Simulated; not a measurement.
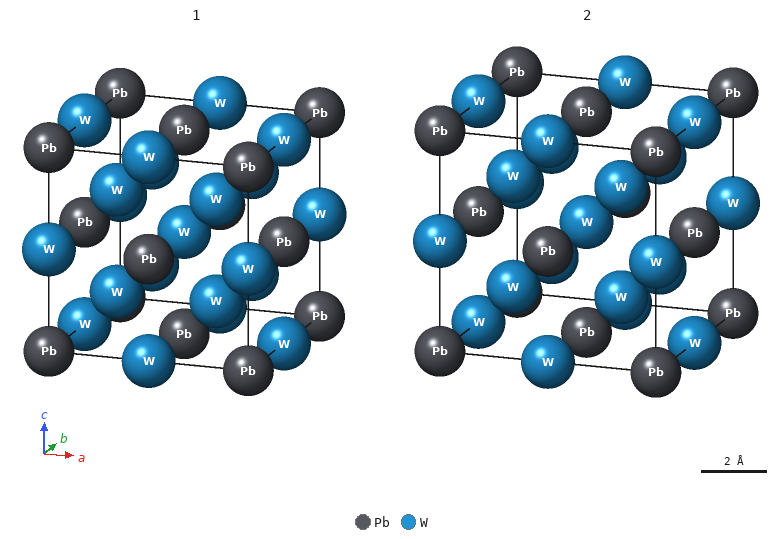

Two geometries of a crystal of PbW3 (built on the BiF3 (D0_3)_225 type) (coarse preliminary run), drawn at one scale. One is the start of a relaxation, the other its converged end. The picture is a spheres-only view of the conventional cell (4 times the calculation's cell), seen slightly off an axis. Lengths and directions refer to the drawn axes.

Level of theory: DFT PBE, scalar-relativistic, plane waves, PAW. Settings: plane-wave cutoff 420 eV; k-point mesh 4 × 4 × 4; occupations gaussian; smearing width 0.1 eV; no spin polarisation; cell and atoms relaxed; force threshold 0.04 eV/Å; at most 70 steps.

Question: Which geometry has the lower energy?

Answer: Structure 1 is the relaxed one. Case: BiF3 (D0_3) type (Fm-3m, No. 225). Over 4 accepted moves (5 points after the start) the energy falls by 564 meV per atom. All forces vanish by symmetry, so only the cell relaxes. The pressure goes from −29.25 to −0.04 GPa. The SCF was repeated once at an unchanged geometry on a basis and grid sized afresh for the cell, which shifted the energy by 0.8 meV per atom at most. No atom moves by more than 0.005 Å relative to the cell. The volume changes by −21.3 %, with a = b = c 7.117 → 6.572 Å (−7.7 %). Near-neighbour distances that change, for instance: Pb–W 3.082 → 2.846 Å, W–W 3.082 → 2.846 Å. The space group stays Fm-3m (No. 225). The run took 9.6 s on 1 thread of Intel(R) Xeon(R) Platinum 8375C CPU @ 2.90GHz (Ice Lake), with other jobs on the host, peak memory 0.42 GiB.
